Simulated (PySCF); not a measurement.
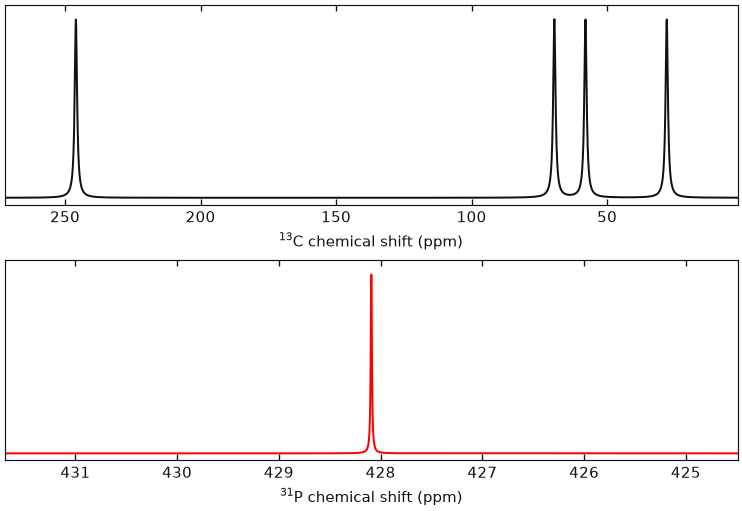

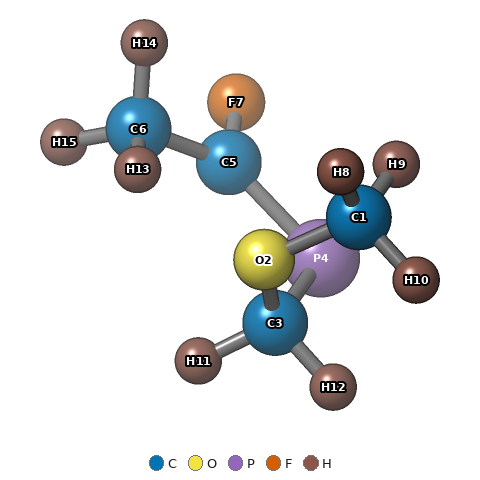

Spectrum and numbered structure of C₄H₈FOP, SMILES COC/P=C(\C)F. GIAO shifts, PBE0/pcSseg-1 (IEF-PCM acetonitrile) with PySCF 2.14.0, at a PBE0-D3(BJ)/def2-SVP geometry (no frequency check), against TMS for ¹³C and PH₃ for ³¹P computed at the same level (³¹P: the usual scale starts at 85 % H₃PO₄ instead). fully decoupled, line heights follow the number of nuclei, widths are arbitrary (no quadrupolar broadening); values of one conformer, averaged over nuclei that symmetry or rotation about single bonds exchange, these motions taken as fast; other conformers aren't averaged in.

**Which atoms give which ¹³C line?**

| δ (ppm) | nuclei | atoms |
| --- | --- | --- |
| 246.0 | 1 | C5 |
| 69.5 | 1 | C3 |
| 58.0 | 1 | C1 |
| 28.0 | 1 | C6 |

**Where does the ³¹P line lie?**

At 428.1 ppm (P4).

Run time: the PBE0/pcSseg-1 NMR shielding run behind this (15 atoms in its input) needed 17 s (wall time) on one thread of Arm Neoverse V2, with a peak memory of 0.87 GiB. The host was shared with other jobs, which can slow a run.
